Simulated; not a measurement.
CH₃AlF: geometry relaxation

CH₃AlF, multiplicity 2, computed with PBE0/def2-SVP, UKS.

Figures and captions count atoms from 1; the log counts them from 0 in places.

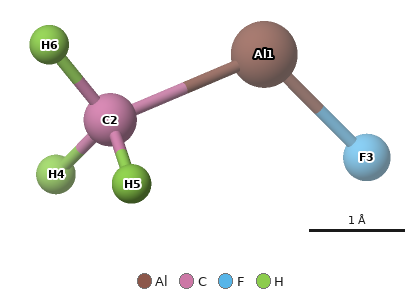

**Figure 1.** The structure as given in the input (ball-and-stick view, seen at a tilt; atoms are numbered from 1 in the order of the input). Sticks mark near contacts. Bond lengths as drawn: Al–C 1.94 Å, Al–F 1.66 Å and C–H 1.09 Å.

Input file:
```yaml
crystal:
  periodic: [false, false, false]
  atoms:
    - {symbol: Al, position_ang: [-0.112800, -0.228700, -0.596500]}
    - {symbol: C, position_ang: [0.607100, -1.002300, 1.029300]}
    - {symbol: F, position_ang: [-0.253200, -1.209400, -1.924700]}
    - {symbol: H, position_ang: [-0.009300, -1.839800, 1.370600]}
    - {symbol: H, position_ang: [1.611200, -1.403400, 0.860100]}
    - {symbol: H, position_ang: [0.667900, -0.276300, 1.843700]}
basis:
  gaussian:
    orbitals: def2-SVP
magnetization:
  spin_polarized: true
  initial_magnetization: 1
hamiltonian:
  xc: pbe0
relax: {}
```

Launched with:
```bash
dft run job.yaml --threads 1 --pin off --max-ram 3480MiB --events-out events.jsonl --progress --plain --runs-dir runs
```

What the program printed:
```
The last accepted step is kept in runs//last_step.txt (removed where the run ends without a failure and the disk answers)
Functional definition: PBE0
  name "PBE0"
  parameter a = 0.25
  parameter kappa = 0.804
  parameter beta = 0.06672455060314922
  exchange = (1 - a)*pbe_x(kappa = kappa, mu = beta*pi^2/3) + a*exact_x
  correlation = pbe_c(beta = beta)
630 factors; integrals over basis functions are off by at most 3.3e-4 eV
mean field evaluation 1: about -10381.7382 eV, gradient 3.9e1 eV
mean field evaluation 2: about -10375.2162 eV, gradient 5.5e1 eV
mean field evaluation 4: about -10388.4775 eV, gradient 3.0e0 eV
mean field evaluation 8: about -10388.5269 eV, gradient 5.7e-2 eV
mean field evaluation 16: about -10388.5270 eV, gradient 4.2e-5 eV
mean field -10388.52696576 eV, -381.7713243951 hartree, gradient 4.2e-5 eV, S^2 0.752037; 0 other end points of the search recorded, 0 dependent functions left out
the calculation of the forces begins
reference -10388.52699507 eV, -381.7713254721 hartree; 16, 15 occupied and 45, 46 virtual orbitals, 630 factors
relax step   1: F+E_penalty+E_count = -10388.52696576 eV  Δ(F+E_penalty+E_count) = +0.000e0 eV  max|allowed force component| = 4.542e-1 eV/Å  Δτ_max = 0.0000 Å  (26 SCF iters, accepted)
these checks for a lower state are left out or cut short: starts, cluster_reference, orbital_swaps, neighbouring_geometries, increment
630 factors; integrals over basis functions are off by at most 3.4e-4 eV
mean field -10388.54070987 eV, -381.7718294819 hartree, gradient 6.1e-6 eV, S^2 0.752176; 0 other end points of the search recorded, 0 dependent functions left out
the calculation of the forces begins
reference -10388.54073912 eV, -381.7718305568 hartree; 16, 15 occupied and 45, 46 virtual orbitals, 630 factors
relax step   2: F+E_penalty+E_count = -10388.54070987 eV  Δ(F+E_penalty+E_count) = -1.374e-2 eV  max|allowed force component| = 2.695e-1 eV/Å  Δτ_max = 0.0150 Å  (31 SCF iters, accepted)
these checks for a lower state are left out or cut short: starts, cluster_reference, orbital_swaps, neighbouring_geometries, increment
630 factors; integrals over basis functions are off by at most 3.5e-4 eV
mean field -10388.54443984 eV, -381.7719665559 hartree, gradient 6.3e-6 eV, S^2 0.752328; 0 other end points of the search recorded, 0 dependent functions left out
the calculation of the forces begins
reference -10388.54446899 eV, -381.7719676271 hartree; 16, 15 occupied and 45, 46 virtual orbitals, 630 factors
relax step   3: F+E_penalty+E_count = -10388.54443984 eV  Δ(F+E_penalty+E_count) = -3.730e-3 eV  max|allowed force component| = 1.665e-2 eV/Å  Δτ_max = 0.0098 Å  (31 SCF iters, accepted)
these checks for a lower state are left out or cut short: starts, cluster_reference, orbital_swaps, neighbouring_geometries, increment
630 factors; integrals over basis functions are off by at most 3.5e-4 eV
mean field evaluation 32: about -10388.5444 eV, gradient 7.5e-2 eV
mean field -10388.54446426 eV, -381.7719674534 hartree, gradient 5.2e-5 eV, S^2 0.752333; 0 other end points of the search recorded, 0 dependent functions left out
the calculation of the forces begins
reference -10388.54449340 eV, -381.7719685242 hartree; 16, 15 occupied and 45, 46 virtual orbitals, 630 factors
relax step   4: F+E_penalty+E_count = -10388.54446426 eV  Δ(F+E_penalty+E_count) = -2.442e-5 eV  max|allowed force component| = 3.330e-3 eV/Å  Δτ_max = 0.0023 Å  (21 SCF iters, accepted)
```

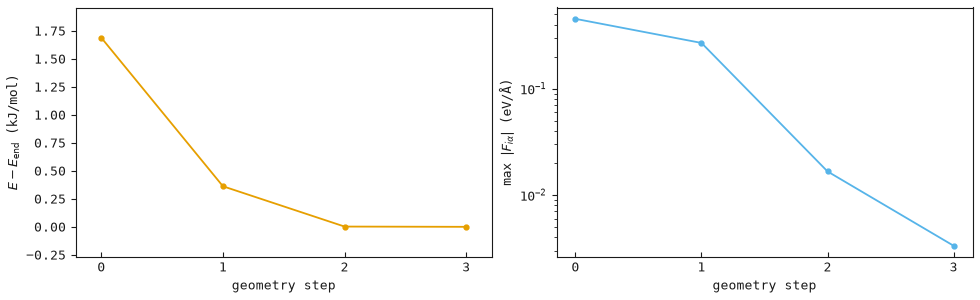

**Figure 2.** Progress of the relaxation, step by step (the first geometry is step 0 here and step 1 in the log).

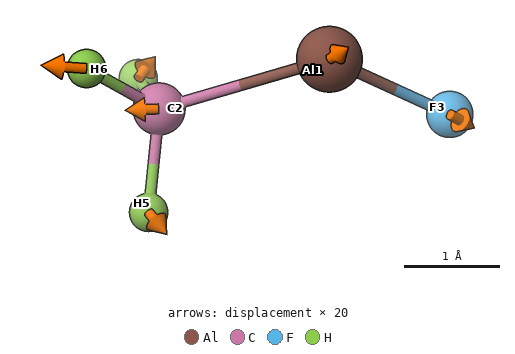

**Figure 3.** The starting structure with the displacements as orange arrows, magnified 20 times (ball-and-stick view, seen at a tilt). The two geometries are laid on each other by the best rigid fit. Over 3 geometry steps the energy falls by 1.69 kJ/mol. The largest force component goes from 0.45 to 0.0033 eV/Å. H6 moves most after the best rigid fit: 0.025 Å. Largest moves by element: H 0.025 Å, F 0.020 Å, C 0.018 Å, Al 0.015 Å. Among the contacts that change: Al1–C2 1.939 → 1.970 Å, Al1–F3 1.657 → 1.675 Å, C2–H4 1.094 → 1.103 Å. (Atoms are counted from 1 in the order of the input.)

```
630 factors; integrals over basis functions are off by at most 3.5e-4 eV
mean field -10388.54446426 eV, -381.7719674534 hartree, gradient 5.2e-5 eV, S^2 0.752333; 1 other end points of the search recorded, 0 dependent functions left out
the calculation of the forces begins
reference -10388.54449340 eV, -381.7719685242 hartree; 16, 15 occupied and 45, 46 virtual orbitals, 630 factors
Total energy: -10388.54449340 eV, -381.7719685242 hartree
Atom 0 at    -0.118216    -0.217941    -0.605367 Å, force    -0.000261    -0.000542    -0.001637 eV/Å
Atom 1 at     0.612913    -1.002363     1.046861 Å, force     0.001039    -0.000554     0.003330 eV/Å
Atom 2 at    -0.254589    -1.222933    -1.938977 Å, force     0.000369     0.000314     0.001620 eV/Å
Atom 3 at    -0.025957    -1.843800     1.365158 Å, force     0.001655     0.002190    -0.001534 eV/Å
Atom 4 at     1.622574    -1.399959     0.847064 Å, force    -0.002942     0.001006    -0.000112 eV/Å
Atom 5 at     0.674175    -0.272904     1.867760 Å, force     0.000139    -0.002415    -0.001667 eV/Å
Dipole moment:     0.063428     0.156862     0.343793 e Å
```

Trajectory as extended XYZ (Å, eV, eV/Å), 4 frames, from step=1 to step=4:
```
6
Properties=species:S:1:pos:R:3:forces:R:3 step=1 energy=-10388.52697
Al   -0.1128   -0.2287   -0.5965   -0.0961   0.4542   0.0992
C     0.6071   -1.0023    1.0293    0.0912  -0.0460   0.2505
F    -0.2532   -1.2094   -1.9247   -0.0490  -0.3241  -0.4470
H    -0.0093   -1.8398    1.3706   -0.2546  -0.2190   0.0426
H     1.6112   -1.4034    0.8601    0.3050  -0.0698  -0.1325
H     0.6679   -0.2763    1.8437    0.0034   0.2047   0.1872
6
Properties=species:S:1:pos:R:3:forces:R:3 step=2 energy=-10388.54071
Al   -0.1148   -0.2270   -0.6017   -0.0494   0.2695   0.0827
C     0.6103   -1.0024    1.0391    0.0734  -0.0669   0.1744
F    -0.2554   -1.2139   -1.9349   -0.0227  -0.1923  -0.2444
H    -0.0205   -1.8430    1.3692   -0.0597  -0.0445  -0.0024
H     1.6202   -1.4012    0.8529    0.0617  -0.0122  -0.0399
H     0.6711   -0.2724    1.8578   -0.0033   0.0464   0.0296
6
Properties=species:S:1:pos:R:3:forces:R:3 step=3 energy=-10388.54444
Al   -0.1182   -0.2190   -0.6061    0.0012   0.0149   0.0167
C     0.6129   -1.0025    1.0467    0.0060  -0.0111   0.0100
F    -0.2554   -1.2215   -1.9405   -0.0002  -0.0141  -0.0129
H    -0.0254   -1.8441    1.3666    0.0038   0.0074  -0.0064
H     1.6231   -1.4003    0.8485   -0.0095   0.0039  -0.0023
H     0.6740   -0.2726    1.8673   -0.0014  -0.0009  -0.0051
6
Properties=species:S:1:pos:R:3:forces:R:3 step=4 energy=-10388.54446
Al   -0.1182   -0.2179   -0.6054   -0.0003  -0.0005  -0.0016
C     0.6129   -1.0024    1.0469    0.0010  -0.0006   0.0033
F    -0.2546   -1.2229   -1.9390    0.0004   0.0003   0.0016
H    -0.0260   -1.8438    1.3652    0.0017   0.0022  -0.0015
H     1.6226   -1.4000    0.8471   -0.0029   0.0010  -0.0001
H     0.6742   -0.2729    1.8678    0.0001  -0.0024  -0.0017
```

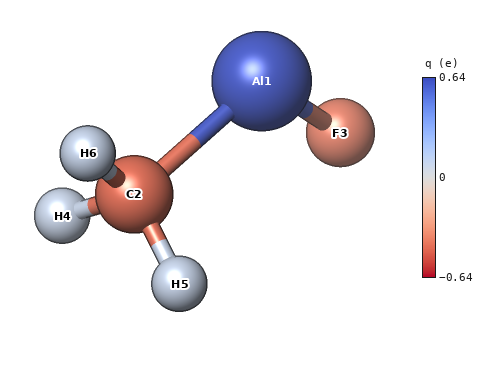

**Figure 4.** Mulliken charges, as the colour of each atom (ball-and-stick view, seen at a tilt; atoms are numbered from 1 in the order of the input). By element: Al +0.61, C −0.44, F −0.42 and H +0.08 e.

Key numbers:

- outcome: converged
- total energy: −381.771969 hartree
- basis functions: 61
- largest force: 0.004 eV/Å
- ⟨S²⟩: 0.752
- SCF solution under orbital rotations: stable
- dipole moment: 1.84 D
- hardware: 1 thread of Arm Neoverse V1, 24 GiB of memory available, shared host
- wall time: 15 s
- peak memory: 0.14 GiB
